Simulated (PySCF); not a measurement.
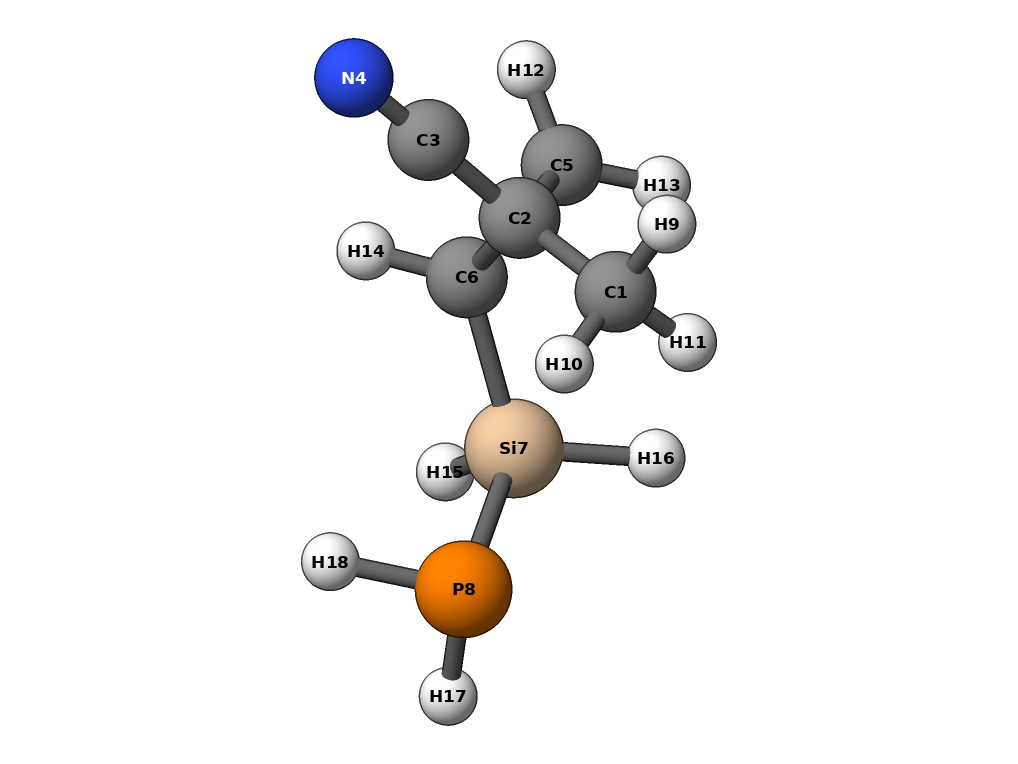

The computed structure is the end point of a GFN2-xTB optimisation. No frequency run is at hand to confirm it as a minimum. Level of theory: GIAO PBE0/pcSseg-1 NMR shielding, non-relativistic, gas phase (PySCF 2.14.0). Principal shieldings σ11 ≤ σ22 ≤ σ33, span Ω = σ33 − σ11, skew κ = 3(σiso − σ22)/Ω.

Give the shielding tensors of the P atoms.

| atom | σ11 | σ22 | σ33 | σiso | Ω | κ |
| --- | --- | --- | --- | --- | --- | --- |
| P8 | 556.2 | 615.9 | 711.4 | 627.8 | 155.2 | 0.23 |

Shieldings and span in ppm.

The geometry is semi-empirical. Around P, Si such bond lengths and angles can be off by a tenth of an ångström or more and by several degrees, and values that hang on the shape move with them.

The PBE0/pcSseg-1 NMR shielding run behind this (18 atoms in its input) took 2.2 min of wall time on one thread of Intel Xeon at 2.5 GHz, with a peak memory of 0.92 GiB. The host was shared, so the time is rough.
